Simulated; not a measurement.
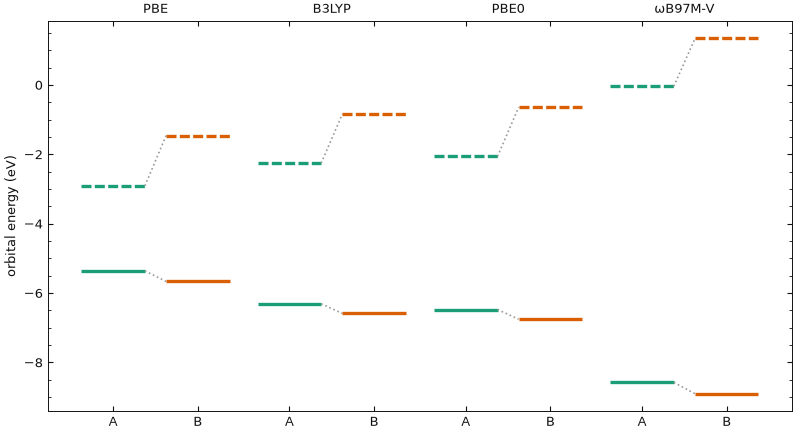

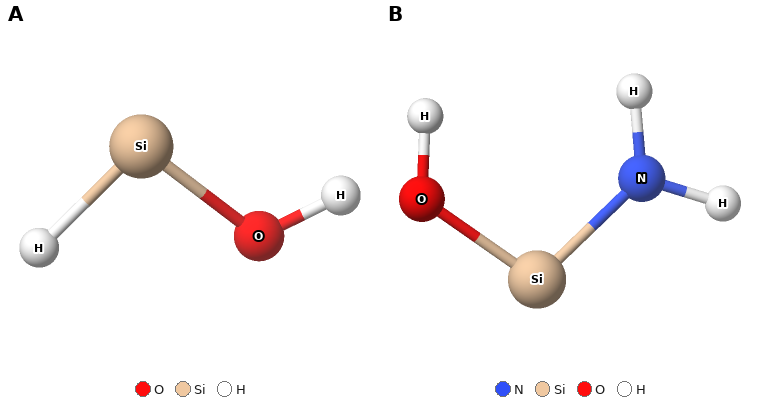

One change: A, SiH₂O (SMILES O[SiH]), becomes B, SiNH₃O (SMILES N[Si]O). H on Si is replaced by NH₂. HOMO (solid) and LUMO (dashed) computed in def2-TZVPP at PBE0-D4/def2-TZVP geometries, both minima by their frequencies, gas phase. Empty levels above zero depend strongly on the basis.

### What does the change do to HOMO and LUMO?

PBE: the HOMO falls by 0.30 eV, the LUMO rises by 1.45 eV, and the separation goes from 2.45 to 4.20 eV. B3LYP: the HOMO falls by 0.28 eV, the LUMO rises by 1.42 eV, and the separation goes from 4.05 to 5.75 eV. PBE0: the HOMO falls by 0.28 eV, the LUMO rises by 1.42 eV, and the separation goes from 4.42 to 6.11 eV. ωB97M-V: the HOMO falls by 0.33 eV, the LUMO rises by 1.38 eV, and the separation goes from 8.54 to 10.24 eV.

### Do the functionals agree on the effect?

They agree on the direction for both levels; the HOMO shift lies between −0.33 and −0.28 eV and the LUMO shift between 1.38 and 1.45 eV, while the separations themselves differ by up to 6.1 eV between functionals.
